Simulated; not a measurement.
# HfC/BP/TaC: conductance against the thickness of the layer, part 6 of 7

How fast does the current through HfC/BP/TaC fall with each added layer? The lower electrode is HfC rock salt(111), the upper one TaC rock salt(111); the barrier is BP zinc blende(111) (whole bilayers). In the first transport cell, after relaxation, the nearest pair of electrode and barrier is C–P at 2.42 Å, at a slant, at the lower face and C–B at 2.90 Å, at a slant, too long for a bond, at the upper one. A gap without bonds adds to the barrier. All share a net of side 3.217 Å, which strains the lower electrode by -2.2 %, the upper one by +1.6 % and the barrier by +0.0 %, against typed lattice constants near PBE's. The first steps treat the bulk electrodes alone.

PBE DFT, plane waves, PAW files (the session's first sound run).

So far, transmission at the Fermi level (a spin, zone mean): step 5 (the open system: T(E)) 0.0307; step 6 (conductance on a fine mesh, atomic planes in the barrier 4, gap between the …) 0.0343; step 7 (conductance, 36 atoms) 0.0277. Also channels of the lower lead: step 5 0.312; step 7 0.303.

The structure was built from a prototype and need not be the compound's stable phase.

## (8) Conductance on a fine mesh, atomic planes in the barrier 8, gap between the electrodes 12.31 Å

Level of this step: PBE DFT, plane waves, PAW files; ballistic transmission by layer matching between semi-infinite leads.

System of this step: HfC/BP/TaC. The cell holds 38 atoms: 16 C, 7 Hf, 4 P, 4 B and 7 Ta. Cell: a = 3.217 Å, b = 3.217 Å, c = 62.673 Å, α = 90.0°, β = 90.0°, γ = 120.0°. Regions: left electrode, 15 atoms (8 C and 7 Hf); barrier, 8 atoms (4 P and 4 B); right electrode, 15 atoms (8 C and 7 Ta). Vacuum lies along c.

Barrier layers are added or taken out in the middle, and the relaxed faces stay.

Input file input.yaml:

```yaml
crystal:
  lattice:
    - [3.217, 0.0, 0.0]
    - [-1.6085, 2.786003724, 0.0]
    - [0.0, 0.0, 62.6734248592]
  atoms:
    - { symbol: C, position: [0.66666667, 0.33333333, 0.1116900826] }
    - { symbol: Hf, position: [0.0, 0.0, 0.133360271] }
    - { symbol: C, position: [0.33333333, 0.66666667, 0.1550304595] }
    - { symbol: Hf, position: [0.66666667, 0.33333333, 0.1767006479] }
    - { symbol: C, position: [0.0, 0.0, 0.1983708364] }
    - { symbol: Hf, position: [0.33333333, 0.66666667, 0.2200410248] }
    - { symbol: C, position: [0.66666667, 0.33333333, 0.2417112132] }
    - { symbol: Hf, position: [0.0, 0.0, 0.2633814017] }
    - { symbol: C, position: [0.33333333, 0.66666667, 0.2850515901] }
    - { symbol: Hf, position: [0.66666667, 0.33333333, 0.3067217785] }
    - { symbol: C, position: [0.0, 0.0, 0.328391967] }
    - { symbol: Hf, position: [0.33333333, 0.66666667, 0.3500621554] }
    - { symbol: C, position: [0.66666667, 0.33333333, 0.3717323438] }
    - { symbol: Hf, position: [0.0, 0.0, 0.3934025323] }
    - { symbol: C, position: [0.33333333, 0.66666667, 0.4114463378] }
    - { symbol: P, position: [0.66666667, 0.33333333, 0.4360758089] }
    - { symbol: B, position: [0.0, 0.0, 0.4480071575] }
    - { symbol: P, position: [0.0, 0.0, 0.4795075365] }
    - { symbol: B, position: [0.33333333, 0.66666667, 0.4898983031] }
    - { symbol: P, position: [0.33333333, 0.66666667, 0.5221250269] }
    - { symbol: B, position: [0.66666667, 0.33333333, 0.5325157936] }
    - { symbol: P, position: [0.66666667, 0.33333333, 0.5647425173] }
    - { symbol: B, position: [0.0, 0.0, 0.5722587217] }
    - { symbol: C, position: [0.33333333, 0.66666667, 0.6078181042] }
    - { symbol: Ta, position: [0.66666667, 0.33333333, 0.6233870737] }
    - { symbol: C, position: [0.0, 0.0, 0.643765754] }
    - { symbol: Ta, position: [0.33333333, 0.66666667, 0.6641444343] }
    - { symbol: C, position: [0.66666667, 0.33333333, 0.6845231146] }
    - { symbol: Ta, position: [0.0, 0.0, 0.7049017948] }
    - { symbol: C, position: [0.33333333, 0.66666667, 0.7252804751] }
    - { symbol: Ta, position: [0.66666667, 0.33333333, 0.7456591554] }
    - { symbol: C, position: [0.0, 0.0, 0.7660378357] }
    - { symbol: Ta, position: [0.33333333, 0.66666667, 0.786416516] }
    - { symbol: C, position: [0.66666667, 0.33333333, 0.8067951963] }
    - { symbol: Ta, position: [0.0, 0.0, 0.8271738765] }
    - { symbol: C, position: [0.33333333, 0.66666667, 0.8475525568] }
    - { symbol: Ta, position: [0.66666667, 0.33333333, 0.8679312371] }
    - { symbol: C, position: [0.0, 0.0, 0.8883099174] }
kpoints:
  mp_grid: { grid: [12, 12, 1] }
scf:
  occupations: { method: fermi_dirac, width: 0.1 }
  max_iter: 150
hamiltonian:
  xc: pbe
output:
  transmission:
    kmesh: [30, 30]
    e_range: [-0.26, 0.27]
    de: 0.0375
    leads: [[6, 8], [30, 32]]
```

The run is started by

```console
dft run input.yaml --threads 4 --pin off --max-ram 10240MiB --backend cpu --events-out ev --progress --plain --runs-dir out
```

Numbers of over 12 decimals in the logs are rounded to 6 here.

What it wrote:

```text
[...]
Crystal: 38 atoms, lattice volume = 561.715 Å³
Basis set: ecut = 420 eV, 11177 PW (Γ)
Bands: 223, of which v1, the nominal top of the filled ones, is band 185 counted from 1 (184 counted from 0)
Symmetry: 6 space group operations
[...]
k-points: 19 of 144 (time reversal used)
[...]
channels       : 3.033333e-1 a spin
[...]
slowest decay  : 0.0468 /Å at (0.3000, 0.0667)
[...]
filled         : 12.3 meV under the level at which it is neutral
    channels       : 1.313333e0 a spin
[...]
slowest decay  : 0.2372 /Å at (0.3333, 0.3333)
  junction   : crystal 0 to crystal 1, 16.36 to 46.84 Å
    transmission   : 7.586727e-3 a spin
[...]
resistance     : 1.4468e-1 Ω µm² beyond half of each lead's own
[key lines of the parts left out:]
SCF converged after 12 iterations
Free energy (F): -187245.168765 eV
Fermi energy:    12.050615 eV
```

Run time: 1.8 min. Hardware: 4 threads of Intel Xeon 6975P-C (Granite Rapids), shared host; peak memory 3.7 GiB; 6.6 min of CPU time.

One spin. The transmission, zone mean by energy, zero at the Fermi level:

| energy (eV) | transmission, zone mean |
| --- | --- |
| -0.260 | 0.00538 |
| -0.223 | 0.00456 |
| -0.185 | 0.00346 |
| -0.147 | 0.00546 |
| -0.110 | 0.00916 |
| -0.072 | 0.00931 |
| -0.035 | 0.00711 |
| 0.003 | 0.00759 |
| 0.040 | 0.00798 |
| 0.077 | 0.00964 |
| 0.115 | 0.0110 |
| 0.152 | 0.0115 |
| 0.190 | 0.0111 |
| 0.228 | 0.0116 |
| 0.265 | 0.0123 |

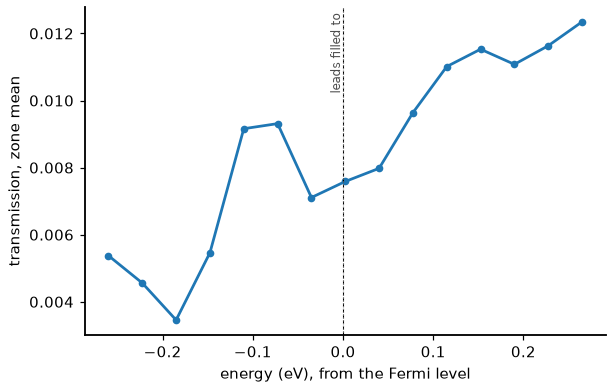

Transmission, zone mean, plotted against energy.

G = 6.8e12 S/m² (1/G = 0.147 Ω µm²), 0.27 times the step before of this kind. The largest error estimate is 79 %, from the leads' potential steps. In the worse lead the potential repeats within 87 meV, which the program flags as too much for a lead, so G carries that doubt.

## (9) Conductance on a fine mesh, atomic planes in the barrier 10, gap between the electrodes 14.98 Å

System of this step: HfC/BP/TaC. The cell holds 40 atoms: 16 C, 7 Hf, 5 P, 5 B and 7 Ta. Cell: a = 3.217 Å, b = 3.217 Å, c = 65.344 Å, α = 90.0°, β = 90.0°, γ = 120.0°. Regions: left electrode, 15 atoms (8 C and 7 Hf); barrier, 10 atoms (5 P and 5 B); right electrode, 15 atoms (8 C and 7 Ta). Vacuum lies along c.

Barrier layers are added or taken out in the middle, and the relaxed faces stay.

Input file input.yaml:

```yaml
crystal:
  lattice:
    - [3.217, 0.0, 0.0]
    - [-1.6085, 2.786003724, 0.0]
    - [0.0, 0.0, 65.3444089428]
  atoms:
    - { symbol: C, position: [0.66666667, 0.33333333, 0.1071246969] }
    - { symbol: Hf, position: [0.0, 0.0, 0.1279091059] }
    - { symbol: C, position: [0.33333333, 0.66666667, 0.148693515] }
    - { symbol: Hf, position: [0.66666667, 0.33333333, 0.1694779241] }
    - { symbol: C, position: [0.0, 0.0, 0.1902623332] }
    - { symbol: Hf, position: [0.33333333, 0.66666667, 0.2110467423] }
    - { symbol: C, position: [0.66666667, 0.33333333, 0.2318311514] }
    - { symbol: Hf, position: [0.0, 0.0, 0.2526155604] }
    - { symbol: C, position: [0.33333333, 0.66666667, 0.2733999695] }
    - { symbol: Hf, position: [0.66666667, 0.33333333, 0.2941843786] }
    - { symbol: C, position: [0.0, 0.0, 0.3149687877] }
    - { symbol: Hf, position: [0.33333333, 0.66666667, 0.3357531968] }
    - { symbol: C, position: [0.66666667, 0.33333333, 0.3565376058] }
    - { symbol: Hf, position: [0.0, 0.0, 0.3773220149] }
    - { symbol: C, position: [0.33333333, 0.66666667, 0.3946282713] }
    - { symbol: P, position: [0.66666667, 0.33333333, 0.4182510008] }
    - { symbol: B, position: [0.0, 0.0, 0.4296946499] }
    - { symbol: P, position: [0.0, 0.0, 0.4599074357] }
    - { symbol: B, position: [0.33333333, 0.66666667, 0.4698734748] }
    - { symbol: P, position: [0.33333333, 0.66666667, 0.5007829158] }
    - { symbol: B, position: [0.66666667, 0.33333333, 0.5107489549] }
    - { symbol: P, position: [0.66666667, 0.33333333, 0.5416583958] }
    - { symbol: B, position: [0.0, 0.0, 0.5516244349] }
    - { symbol: P, position: [0.0, 0.0, 0.5825338759] }
    - { symbol: B, position: [0.33333333, 0.66666667, 0.5897428518] }
    - { symbol: C, position: [0.66666667, 0.33333333, 0.6238487275] }
    - { symbol: Ta, position: [0.0, 0.0, 0.6387813079] }
    - { symbol: C, position: [0.33333333, 0.66666667, 0.6583269998] }
    - { symbol: Ta, position: [0.66666667, 0.33333333, 0.6778726917] }
    - { symbol: C, position: [0.0, 0.0, 0.6974183837] }
    - { symbol: Ta, position: [0.33333333, 0.66666667, 0.7169640756] }
    - { symbol: C, position: [0.66666667, 0.33333333, 0.7365097676] }
    - { symbol: Ta, position: [0.0, 0.0, 0.7560554595] }
    - { symbol: C, position: [0.33333333, 0.66666667, 0.7756011515] }
    - { symbol: Ta, position: [0.66666667, 0.33333333, 0.7951468434] }
    - { symbol: C, position: [0.0, 0.0, 0.8146925354] }
    - { symbol: Ta, position: [0.33333333, 0.66666667, 0.8342382273] }
    - { symbol: C, position: [0.66666667, 0.33333333, 0.8537839192] }
    - { symbol: Ta, position: [0.0, 0.0, 0.8733296112] }
    - { symbol: C, position: [0.33333333, 0.66666667, 0.8928753031] }
kpoints:
  mp_grid: { grid: [12, 12, 1] }
scf:
  occupations: { method: fermi_dirac, width: 0.1 }
  max_iter: 150
hamiltonian:
  xc: pbe
output:
  transmission:
    kmesh: [30, 30]
    e_range: [-0.26, 0.27]
    de: 0.0375
    leads: [[6, 8], [32, 34]]
```

What it wrote:

```text
[...]
Crystal: 40 atoms, lattice volume = 585.654 Å³
Basis set: ecut = 420 eV, 11643 PW (Γ)
Bands: 229, of which v1, the nominal top of the filled ones, is band 189 counted from 1 (188 counted from 0)
Symmetry: 6 space group operations
[...]
k-points: 19 of 144 (time reversal used)
[...]
channels       : 3.033333e-1 a spin
[...]
slowest decay  : 0.0469 /Å at (0.3000, 0.0667)
[...]
filled         : 12.4 meV under the level at which it is neutral
    channels       : 1.313333e0 a spin
[...]
slowest decay  : 0.2373 /Å at (0.3333, 0.3333)
  junction   : crystal 0 to crystal 1, 16.66 to 49.51 Å
    transmission   : 3.702574e-3 a spin
[...]
resistance     : 3.0851e-1 Ω µm² beyond half of each lead's own
[key lines of the parts left out:]
SCF converged after 12 iterations
Free energy (F): -188157.596739 eV
Fermi energy:    11.933051 eV
```

It took 2.1 min on 4 threads; peak memory 3.9 GiB; 7.6 min of CPU time.

G = 3.2e12 S/m² (1/G = 0.311 Ω µm²), 0.47 times the step before of this kind. The largest error estimate is 62 %, from the leads' potential steps. In the worse lead the potential repeats within 87 meV, which the program flags as too much for a lead, so G carries that doubt.

## (10) Conductance on a fine mesh, atomic planes in the barrier 12, gap between the electrodes 17.65 Å

System of this step: HfC/BP/TaC. The cell holds 42 atoms: 16 C, 7 Hf, 6 P, 6 B and 7 Ta. Cell: a = 3.217 Å, b = 3.217 Å, c = 68.015 Å, α = 90.0°, β = 90.0°, γ = 120.0°. Regions: left electrode, 15 atoms (8 C and 7 Hf); barrier, 12 atoms (6 P and 6 B); right electrode, 15 atoms (8 C and 7 Ta). Vacuum lies along c.

Barrier layers are added or taken out in the middle, and the relaxed faces stay.

Input file input.yaml:

```yaml
crystal:
  lattice:
    - [3.217, 0.0, 0.0]
    - [-1.6085, 2.786003724, 0.0]
    - [0.0, 0.0, 68.0153930263]
  atoms:
    - { symbol: C, position: [0.66666667, 0.33333333, 0.1029178792] }
    - { symbol: Hf, position: [0.0, 0.0, 0.1228860785] }
    - { symbol: C, position: [0.33333333, 0.66666667, 0.1428542778] }
    - { symbol: Hf, position: [0.66666667, 0.33333333, 0.1628224772] }
    - { symbol: C, position: [0.0, 0.0, 0.1827906765] }
    - { symbol: Hf, position: [0.33333333, 0.66666667, 0.2027588759] }
    - { symbol: C, position: [0.66666667, 0.33333333, 0.2227270752] }
    - { symbol: Hf, position: [0.0, 0.0, 0.2426952746] }
    - { symbol: C, position: [0.33333333, 0.66666667, 0.2626634739] }
    - { symbol: Hf, position: [0.66666667, 0.33333333, 0.2826316733] }
    - { symbol: C, position: [0.0, 0.0, 0.3025998726] }
    - { symbol: Hf, position: [0.33333333, 0.66666667, 0.322568072] }
    - { symbol: C, position: [0.66666667, 0.33333333, 0.3425362713] }
    - { symbol: Hf, position: [0.0, 0.0, 0.3625044707] }
    - { symbol: C, position: [0.33333333, 0.66666667, 0.3791311053] }
    - { symbol: P, position: [0.66666667, 0.33333333, 0.4018261635] }
    - { symbol: B, position: [0.0, 0.0, 0.4128204172] }
    - { symbol: P, position: [0.0, 0.0, 0.4418467382] }
    - { symbol: B, position: [0.33333333, 0.66666667, 0.4514214081] }
    - { symbol: P, position: [0.33333333, 0.66666667, 0.4811170264] }
    - { symbol: B, position: [0.66666667, 0.33333333, 0.4906916962] }
    - { symbol: P, position: [0.66666667, 0.33333333, 0.5203873145] }
    - { symbol: B, position: [0.0, 0.0, 0.5299619844] }
    - { symbol: P, position: [0.0, 0.0, 0.5596576027] }
    - { symbol: B, position: [0.33333333, 0.66666667, 0.5692322725] }
    - { symbol: P, position: [0.33333333, 0.66666667, 0.5989278909] }
    - { symbol: B, position: [0.66666667, 0.33333333, 0.6058537682] }
    - { symbol: C, position: [0.0, 0.0, 0.6386202963] }
    - { symbol: Ta, position: [0.33333333, 0.66666667, 0.65296647] }
    - { symbol: C, position: [0.66666667, 0.33333333, 0.671744597] }
    - { symbol: Ta, position: [0.0, 0.0, 0.690522724] }
    - { symbol: C, position: [0.33333333, 0.66666667, 0.709300851] }
    - { symbol: Ta, position: [0.66666667, 0.33333333, 0.7280789779] }
    - { symbol: C, position: [0.0, 0.0, 0.7468571049] }
    - { symbol: Ta, position: [0.33333333, 0.66666667, 0.7656352319] }
    - { symbol: C, position: [0.66666667, 0.33333333, 0.7844133589] }
    - { symbol: Ta, position: [0.0, 0.0, 0.8031914859] }
    - { symbol: C, position: [0.33333333, 0.66666667, 0.8219696129] }
    - { symbol: Ta, position: [0.66666667, 0.33333333, 0.8407477399] }
    - { symbol: C, position: [0.0, 0.0, 0.8595258669] }
    - { symbol: Ta, position: [0.33333333, 0.66666667, 0.8783039939] }
    - { symbol: C, position: [0.66666667, 0.33333333, 0.8970821208] }
kpoints:
  mp_grid: { grid: [12, 12, 1] }
scf:
  occupations: { method: fermi_dirac, width: 0.1 }
  max_iter: 150
hamiltonian:
  xc: pbe
output:
  transmission:
    kmesh: [30, 30]
    e_range: [-0.26, 0.27]
    de: 0.0375
    leads: [[6, 8], [34, 36]]
```

What it wrote:

```text
[...]
Crystal: 42 atoms, lattice volume = 609.593 Å³
Basis set: ecut = 420 eV, 12107 PW (Γ)
Bands: 235, of which v1, the nominal top of the filled ones, is band 193 counted from 1 (192 counted from 0)
Symmetry: 6 space group operations
[...]
k-points: 19 of 144 (time reversal used)
[...]
channels       : 3.033333e-1 a spin
[...]
slowest decay  : 0.0462 /Å at (0.3000, 0.0667)
[...]
filled         : 12.5 meV under the level at which it is neutral
    channels       : 1.313333e0 a spin
[...]
slowest decay  : 0.2373 /Å at (0.3333, 0.3333)
  junction   : crystal 0 to crystal 1, 16.36 to 52.18 Å
    transmission   : 2.167713e-3 a spin
[...]
resistance     : 5.2235e-1 Ω µm² beyond half of each lead's own
[key lines of the parts left out:]
SCF converged after 13 iterations
Free energy (F): -189070.027686 eV
Fermi energy:    11.826321 eV
```

Wall time 2.1 min (4 threads); peak memory 4.1 GiB; 7.8 min of CPU time.

G = 1.9e12 S/m² (1/G = 0.525 Ω µm²), 0.59 times the step before of this kind. The largest error estimate is 56 %, from the leads' potential steps. In the worse lead the potential repeats within 87 meV, which the program flags as too much for a lead, so G carries that doubt.

## (11) Side by side

Times are for 4 threads of Intel Xeon 6975P-C (Granite Rapids), shared host. The runs compared:

```
no.  gap between the electrodes (Å)  junction conductance (S/m²)  resistance-area product beyond the leads (Ω um²)     time  memory (GiB)
  1                            6.97                      3.04e13                                           0.03048     93 s           3.3
  2                            9.64                      2.49e13                                           0.03775  1.9 min           3.5
  3                           12.31                      6.80e12                                            0.1447  1.8 min           3.7
  4                           14.98                      3.22e12                                            0.3085  2.1 min           3.9
  5                           17.65                      1.91e12                                            0.5223  2.1 min           4.1
```

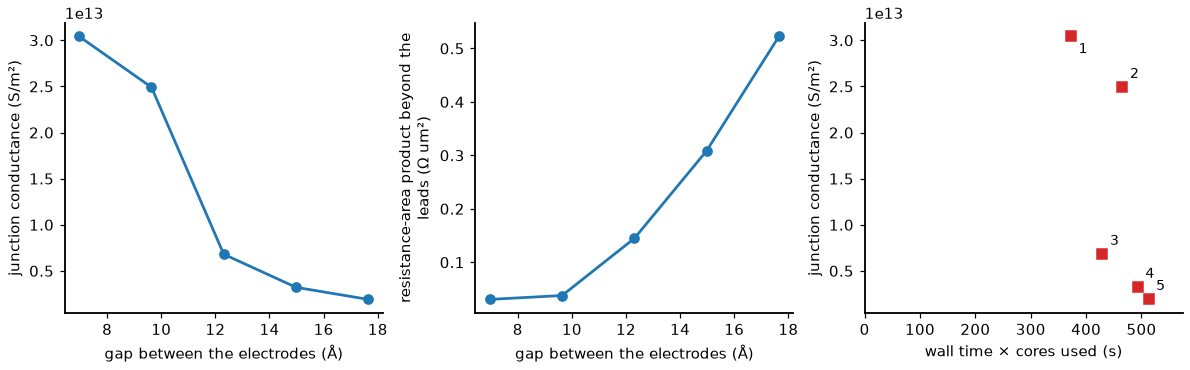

The series as plots; the last panel sets the first result against cost, with the runs numbered as in the table.

The runs together. Transmission, zone mean against energy, zero at the Fermi level:

| energy (eV) | 6.97 | 9.64 | 12.31 | 14.98 | 17.65 |
| --- | --- | --- | --- | --- | --- |
| -0.260 | 0.0369 | 0.0122 | 0.00538 | 0.00259 | 0.00185 |
| -0.223 | 0.0280 | 0.0122 | 0.00456 | 0.00262 | 0.00191 |
| -0.185 | 0.0171 | 0.0122 | 0.00346 | 0.00237 | 0.00160 |
| -0.147 | 0.0231 | 0.0310 | 0.00546 | 0.00278 | 0.00204 |
| -0.110 | 0.0243 | 0.0246 | 0.00916 | 0.00304 | 0.00237 |
| -0.072 | 0.0273 | 0.0237 | 0.00931 | 0.00354 | 0.00212 |
| -0.035 | 0.0309 | 0.0252 | 0.00711 | 0.00342 | 0.00206 |
| 0.003 | 0.0343 | 0.0277 | 0.00759 | 0.00370 | 0.00217 |
| 0.040 | 0.0376 | 0.0301 | 0.00798 | 0.00389 | 0.00224 |
| 0.077 | 0.0503 | 0.0414 | 0.00964 | 0.00454 | 0.00262 |
| 0.115 | 0.0620 | 0.0504 | 0.0110 | 0.00530 | 0.00295 |
| 0.152 | 0.0883 | 0.0590 | 0.0115 | 0.00648 | 0.00303 |
| 0.190 | 0.0896 | 0.0561 | 0.0111 | 0.00584 | 0.00288 |
| 0.228 | 0.0930 | 0.0559 | 0.0116 | 0.00562 | 0.00280 |
| 0.265 | 0.0969 | 0.0568 | 0.0123 | 0.00554 | 0.00284 |

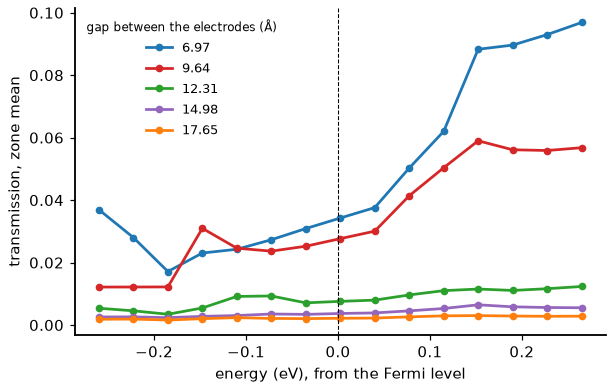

Transmission, zone mean against energy.

## (12) Decay with thickness

This step: Fit of the logarithm of the conductance against the barrier's thickness, from PBE DFT, plane waves, PAW files.

No new run: the logarithm is fitted against the thickness.

This step gave:

| Item | Value |
| --- | --- |
| decay constant of the conductance | 0.28 Å⁻¹ |
| r.m.s. misfit of ln G | 0.22 |

From the end points alone, β = ln(3.04e+13 / 1.91e+12) / 10.68 Å = 2.77 / 10.68 Å = 0.26 Å⁻¹. One end point carries an error estimate of 56 %; a factor of 1.6 on it would move β by 0.04 Å⁻¹.

(Continued in part 7 of 7.)

[Logs are printed without paths, hosts, clocks, repeated set-up lines and the standing remarks that a program may print on its own settings, such as how far it seeks lower states.]

[Hosts, paths, dates, database ids (printed as entryN), source tags and the programs' standing remarks are cut or masked in the printed files.]
